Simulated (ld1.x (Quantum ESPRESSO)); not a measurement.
# Holmium: generating and testing a PAW potential, part 2 of 2

Task: generate the file, and judge it by its errors in other configurations, its logarithmic derivatives, its ghosts and its cutoff.

ld1.x (Quantum ESPRESSO) 7.5; PBE, scalar-relativistic. The steps go on from the part before.

## (3) Transferability test

Ho.test.in reads:

```
 &input
   title='Ho', zed=67., rel=1, dft='PBE', iswitch=2,
   config='[Xe] 4f11 5d0 6s1.5 6p0'
 /
 &test
   file_pseudo='Ho.UPF', nconf=8,
   configts(1)='4f11 5s2 5p6 5d0 6s1.5 6p0',
   configts(2)='4f11 5s2 5p6 5d0 6s2 6p0',
   configts(3)='4f11 5s2 5p6 5d0 6s1 6p0',
   configts(4)='4f11 5s2 5p6 5d0 6s0 6p0',
   configts(5)='4f11 5s2 5p6 5d0 6s0 6p1',
   configts(6)='4f11 5s2 5p6 5d1 6s0 6p0',
   configts(7)='4f12 5s2 5p6 5d0 6s0 6p0',
   configts(8)='4f9 5s2 5p6 5d0 6s0 6p0'
 /
```

The run is started by

```
$ ld1.x < Ho.test.in > Ho.test.out
```

Ho.test.out, the pseudopotential blocks:

```text
     ---------------------- Testing the pseudopotential ----------------------

     Ho
     scalar relativistic calculation

     atomic number is 67.00   valence charge is 21.00
     dft =SLA  PW   PBX  PBC   lsd =0 sic =0 latt =0  beta=0.20 tr2=1.0E-14
     mesh =1265 r(mesh) =  99.01857 xmin = -7.00 dx = 0.01250

     n l     nl             e AE (Ry)        e PS (Ry)    De AE-PS (Ry)
     4 3     4F   1(11.00)       -0.45861       -0.45866        0.00004
     1 0     5S   1( 2.00)       -3.93251       -3.93257        0.00006
     2 1     5P   1( 6.00)       -2.13081       -2.13085        0.00005
     3 2     5D   1( 0.00)       -0.27580       -0.27583        0.00003
     2 0     6S   1( 1.50)       -0.46174       -0.46176        0.00002
     3 1     6P   1( 0.00)       -0.23547       -0.23549        0.00002

     eps = 9.6E-15  iter = 11

     Etot =  -25232.519683 Ry,  -12616.259841 Ha, -343305.919526 eV
     Etotps =  -829.418222 Ry,    -414.709111 Ha,  -11284.809800 eV

     Ekin =     636.301950 Ry,     318.150975 Ha,    8657.329063 eV
     Encl =   -1247.027430 Ry,    -623.513715 Ha,  -16966.672529 eV
     Ehrt =     321.669213 Ry,     160.834607 Ha,    4376.532602 eV
     Ecxc =    -540.361955 Ry,    -270.180978 Ha,   -7351.998936 eV
     (Ecc =      -3.052389 Ry,      -1.526194 Ha,     -41.529864 eV)

     ---------------------- End of pseudopotential test ----------------------

     ---------------------- Testing the pseudopotential ----------------------

     Ho
     scalar relativistic calculation

     atomic number is 67.00   valence charge is 21.00
     dft =SLA  PW   PBX  PBC   lsd =0 sic =0 latt =0  beta=0.20 tr2=1.0E-14
     mesh =1265 r(mesh) =  99.01857 xmin = -7.00 dx = 0.01250

     n l     nl             e AE (Ry)        e PS (Ry)    De AE-PS (Ry)
     4 3     4F   1(11.00)       -0.23094       -0.23102        0.00008
     1 0     5S   1( 2.00)       -3.70252       -3.70264        0.00012
     2 1     5P   1( 6.00)       -1.90109       -1.90115        0.00006
     3 2     5D   1( 0.00)       -0.07655       -0.07659        0.00004
     2 0     6S   1( 2.00)       -0.27842       -0.27847        0.00005
     3 1     6P   1( 0.00)       -0.08425       -0.08430        0.00005

     eps = 1.5E-15  iter = 14

     Etot =  -25232.704068 Ry,  -12616.352034 Ha, -343308.428208 eV
     Etotps =  -829.602690 Ry,    -414.801345 Ha,  -11287.319619 eV
     dEtot_ae =      -0.184385 Ry
     dEtot_ps =      -0.184468 Ry,   Delta E=       0.000084 Ry

     Ekin =     636.425066 Ry,     318.212533 Ha,    8659.004148 eV
     Encl =   -1251.905613 Ry,    -625.952807 Ha,  -17033.043593 eV
     Ehrt =     326.376964 Ry,     163.188482 Ha,    4440.584810 eV
     Ecxc =    -540.499107 Ry,    -270.249554 Ha,   -7353.864984 eV
     (Ecc =      -3.052389 Ry,      -1.526194 Ha,     -41.529864 eV)

     ---------------------- End of pseudopotential test ----------------------

     ---------------------- Testing the pseudopotential ----------------------

     Ho
     scalar relativistic calculation

     atomic number is 67.00   valence charge is 21.00
     dft =SLA  PW   PBX  PBC   lsd =0 sic =0 latt =0  beta=0.20 tr2=1.0E-14
     mesh =1265 r(mesh) =  99.01857 xmin = -7.00 dx = 0.01250

     n l     nl             e AE (Ry)        e PS (Ry)    De AE-PS (Ry)
     4 3     4F   1(11.00)       -0.70925       -0.70932        0.00006
     1 0     5S   1( 2.00)       -4.18590       -4.18598        0.00008
     2 1     5P   1( 6.00)       -2.38334       -2.38345        0.00011
     3 2     5D   1( 0.00)       -0.49731       -0.49739        0.00008
     2 0     6S   1( 1.00)       -0.65789       -0.65790        0.00001
     3 1     6P   1( 0.00)       -0.40079       -0.40078       -0.00001

     eps = 1.8E-15  iter = 12

     Etot =  -25232.240386 Ry,  -12616.120193 Ha, -343302.119494 eV
     Etotps =  -829.138808 Ry,    -414.569404 Ha,  -11281.008181 eV
     dEtot_ae =       0.279297 Ry
     dEtot_ps =       0.279414 Ry,   Delta E=      -0.000117 Ry

     Ekin =     636.094442 Ry,     318.047221 Ha,    8654.505777 eV
     Encl =   -1241.612446 Ry,    -620.806223 Ha,  -16892.997924 eV
     Ehrt =     316.597547 Ry,     158.298774 Ha,    4307.529071 eV
     Ecxc =    -540.218351 Ry,    -270.109176 Ha,   -7350.045105 eV
     (Ecc =      -3.052389 Ry,      -1.526194 Ha,     -41.529864 eV)

     ---------------------- End of pseudopotential test ----------------------

     ---------------------- Testing the pseudopotential ----------------------

     Ho
     scalar relativistic calculation

     atomic number is 67.00   valence charge is 21.00
     dft =SLA  PW   PBX  PBC   lsd =0 sic =0 latt =0  beta=0.20 tr2=1.0E-14
     mesh =1265 r(mesh) =  99.01857 xmin = -7.00 dx = 0.01250

     n l     nl             e AE (Ry)        e PS (Ry)    De AE-PS (Ry)
     4 3     4F   1(11.00)       -1.26996       -1.27015        0.00019
     1 0     5S   1( 2.00)       -4.75287       -4.75316        0.00029
     2 1     5P   1( 6.00)       -2.94598       -2.94639        0.00041
     3 2     5D   1( 0.00)       -0.99377       -0.99413        0.00036
     2 0     6S   1( 0.00)       -1.08035       -1.08040        0.00005
     3 1     6P   1( 0.00)       -0.75086       -0.75084       -0.00002

     eps = 1.7E-15  iter = 10

     Etot =  -25231.372311 Ry,  -12615.686156 Ha, -343290.308738 eV
     Etotps =  -828.270382 Ry,    -414.135191 Ha,  -11269.192643 eV
     dEtot_ae =       1.147372 Ry
     dEtot_ps =       1.147840 Ry,   Delta E=      -0.000468 Ry

     Ekin =     635.398486 Ry,     317.699243 Ha,    8645.036815 eV
     Encl =   -1229.360618 Ry,    -614.680309 Ha,  -16726.303305 eV
     Ehrt =     305.618037 Ry,     152.809019 Ha,    4158.145227 eV
     Ecxc =    -539.926288 Ry,    -269.963144 Ha,   -7346.071380 eV
     (Ecc =      -3.052389 Ry,      -1.526194 Ha,     -41.529864 eV)

     ---------------------- End of pseudopotential test ----------------------

     ---------------------- Testing the pseudopotential ----------------------

     Ho
     scalar relativistic calculation

     atomic number is 67.00   valence charge is 21.00
     dft =SLA  PW   PBX  PBC   lsd =0 sic =0 latt =0  beta=0.20 tr2=1.0E-14
     mesh =1265 r(mesh) =  99.01857 xmin = -7.00 dx = 0.01250

     n l     nl             e AE (Ry)        e PS (Ry)    De AE-PS (Ry)
     4 3     4F   1(11.00)       -0.81097       -0.80980       -0.00117
     1 0     5S   1( 2.00)       -4.29118       -4.29143        0.00025
     2 1     5P   1( 6.00)       -2.48652       -2.48665        0.00012
     3 2     5D   1( 0.00)       -0.57460       -0.57463        0.00004
     2 0     6S   1( 0.00)       -0.71654       -0.71657        0.00003
     3 1     6P   1( 1.00)       -0.45480       -0.45483        0.00004

     eps = 5.0E-15  iter = 12

     Etot =  -25231.980809 Ry,  -12615.990404 Ha, -343298.587770 eV
     Etotps =  -828.879140 Ry,    -414.439570 Ha,  -11277.475210 eV
     dEtot_ae =       0.538874 Ry
     dEtot_ps =       0.539082 Ry,   Delta E=      -0.000208 Ry

     Ekin =     635.948612 Ry,     317.974306 Ha,    8652.521663 eV
     Encl =   -1239.261892 Ry,    -619.630946 Ha,  -16861.017007 eV
     Ehrt =     314.582737 Ry,     157.291368 Ha,    4280.116180 eV
     Ecxc =    -540.148597 Ry,    -270.074298 Ha,   -7349.096046 eV
     (Ecc =      -3.052389 Ry,      -1.526194 Ha,     -41.529864 eV)

     ---------------------- End of pseudopotential test ----------------------

     ---------------------- Testing the pseudopotential ----------------------

     Ho
     scalar relativistic calculation

     atomic number is 67.00   valence charge is 21.00
     dft =SLA  PW   PBX  PBC   lsd =0 sic =0 latt =0  beta=0.20 tr2=1.0E-14
     mesh =1265 r(mesh) =  99.01857 xmin = -7.00 dx = 0.01250

     n l     nl             e AE (Ry)        e PS (Ry)    De AE-PS (Ry)
     4 3     4F   1(11.00)       -0.59376       -0.59650        0.00274
     1 0     5S   1( 2.00)       -4.06229       -4.06138       -0.00091
     2 1     5P   1( 6.00)       -2.26723       -2.26669       -0.00053
     3 2     5D   1( 1.00)       -0.42413       -0.42402       -0.00011
     2 0     6S   1( 0.00)       -0.60687       -0.60674       -0.00014
     3 1     6P   1( 0.00)       -0.36622       -0.36605       -0.00017

     eps = 2.4E-16  iter = 15

     Etot =  -25232.068348 Ry,  -12616.034174 Ha, -343299.778803 eV
     Etotps =  -828.966667 Ry,    -414.483333 Ha,  -11278.666075 eV
     dEtot_ae =       0.451335 Ry
     dEtot_ps =       0.451556 Ry,   Delta E=      -0.000221 Ry

     Ekin =     635.234440 Ry,     317.617220 Ha,    8642.804845 eV
     Encl =   -1242.768021 Ry,    -621.384011 Ha,  -16908.720323 eV
     Ehrt =     318.915028 Ry,     159.457514 Ha,    4339.060006 eV
     Ecxc =    -540.348113 Ry,    -270.174056 Ha,   -7351.810602 eV
     (Ecc =      -3.052389 Ry,      -1.526194 Ha,     -41.529864 eV)

     ---------------------- End of pseudopotential test ----------------------
```

2 tests gave no usable energy difference (4f12 5s2 5p6 5d0 6s0 6p0; 4f9 5s2 5p6 5d0 6s0 6p0); the test run stopped with "negative rho".

Energies count from the reference configuration 4f11 5s2 5p6 5d0 6s1.5 6p0; the error is all-electron less pseudo.

| valence configuration | charge | ΔE all-electron (eV) | error AE − PS (meV) |
| --- | --- | --- | --- |
| 4f11 5s2 5p6 5d0 6s2 6p0 | 0 | -2.509 | +1.1 |
| 4f11 5s2 5p6 5d0 6s1 6p0 | +1 | 3.800 | -1.6 |
| 4f11 5s2 5p6 5d0 6s0 6p0 | +2 | 15.611 | -6.4 |
| 4f11 5s2 5p6 5d0 6s0 6p1 | +1 | 7.332 | -2.8 |
| 4f11 5s2 5p6 5d1 6s0 6p0 | +1 | 6.141 | -3.0 |

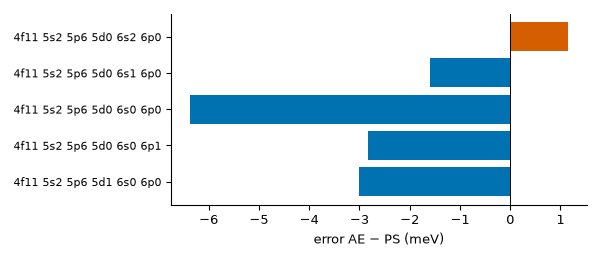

Error of the potential in each test configuration.

## (4) Logarithmic derivatives

Taken from the files of the generation run. The phase is arctan(r·u′/u) with u = r·R, unwrapped, with energies in Ry. A pole is an energy at which the radial function vanishes at the test radius. The pseudo phase is shifted by a multiple of π to meet the all-electron one at the reference energy. Levels narrower than the energy grid can be missing from the poles. The last column is the largest difference on the grid between −1 and +1 Ry.

```tsv
channel	radius (bohr)	reference (Ry)	poles AE	poles PS	window around the reference with phases within 0.05 rad (Ry)	largest difference near zero (rad)
s	3.05	-0.46	-3.91, 1.74	-3.91, 1.73	below 4.0	0.001
p	3.05	-0.24	-2.03, 3.01	-2.03, 2.90	below 4.4	0.006
d	3.05	-0.28	0.40	0.39, 3.86	below 2.0	0.002
f	3.05	-0.46	-0.44, 3.08	-0.44, 3.08	the whole range	0.000
```

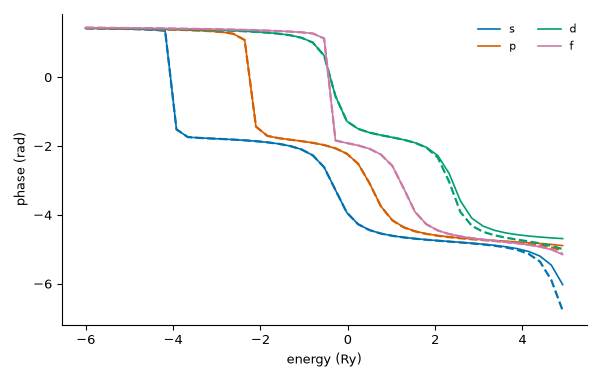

Phases by channel: all-electron solid, pseudo dashed.

## (5) Cutoff and ghost test in a Bessel basis

A separate test, outside the generator: the pseudo-atom's Hamiltonian at the reference potential is diagonalised in spherical Bessel functions j_l(qr) that vanish at 20 bohr, with q² up to the cutoff.

All-electron valence levels (Ry): 5s -3.9325, 6s -0.4617, 5p -2.1308, 6p -0.2355, 5d -0.2758, 4f -0.4586. The lowest levels of each channel (Ry) by cutoff; the last column sums, over occupied levels, occupation times the distance from the level at 400 Ry. A positive value at high cutoff is not a bound level.

```
cutoff (Ry)     s #1     s #2     p #1     p #2     d #1     f #1  Σ f·Δε (mRy)
          8  -3.8584  -0.4476  -2.0599  -0.2173  -0.2673   0.0163        5818.9
         18  -3.9322  -0.4611  -2.1304  -0.2327  -0.2757   0.0159        5223.8
         40  -3.9325  -0.4617  -2.1308  -0.2355  -0.2758  -0.4130         502.6
         60  -3.9325  -0.4618  -2.1308  -0.2355  -0.2758  -0.4566          21.9
         70  -3.9325  -0.4618  -2.1308  -0.2355  -0.2758  -0.4579           8.2
        110  -3.9325  -0.4618  -2.1308  -0.2355  -0.2758  -0.4585           1.2
        140  -3.9325  -0.4618  -2.1308  -0.2355  -0.2758  -0.4586           0.4
        180  -3.9325  -0.4618  -2.1308  -0.2355  -0.2758  -0.4586           0.2
        400  -3.9325  -0.4618  -2.1308  -0.2355  -0.2758  -0.4586           0.0
```

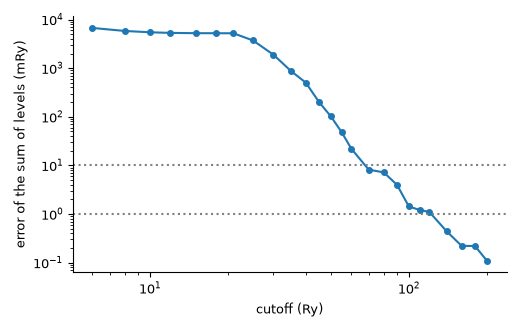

Occupation-weighted error of the valence levels against the cutoff; the dotted lines mark 10 and 1 mRy.

The sum stays within 10 mRy from 70 Ry and within 1 mRy from 140 Ry. The sum leaves out empty levels, which can need more. Ghost test: no level below the all-electron spectrum of its channel (s, p, d, f tested).

## (6) What came out

The summary covers parts 1 to 2.

| quantity | value |
| --- | --- |
| cutoffs for 10 and 1 mRy, occupied levels | 70 Ry and 140 Ry |
| bound ghosts | none found |
| largest test error (AE − PS) | -6.4 meV, for 4f11 5s2 5p6 5d0 6s0 6p0 (2 tests unsolved) |
| largest phase difference near zero energy, channels read | 0.006 rad |
| lowest eigenvalue of the overlap (Bessel basis) | 0.136 (f) |

What this shows: The worst unpolarised test, 4f11 5s2 5p6 5d0 6s0 6p0, is off by 6.4 meV on 15.6 eV; by total energies transferability rates as good where solved. The test run broke off, so later configurations gave nothing; the verdict rests on few tests. By its cutoff, 70 Ry for the looser tolerance, it is of middling hardness. The slowest occupied level is 4f: taken alone it needs 70 Ry to come within 1 mRy, against 18 Ry for 6s. The Bessel-basis test finds no level below the valence levels. Near zero energy the phases of the channels with partial waves agree within 0.006 rad. All of this concerns the isolated atom, not yet a solid.

Timing: the run behind this took 3.4 s (wall time) on one thread of Intel Xeon Platinum 8488C. The machine was shared, so the time is rough.
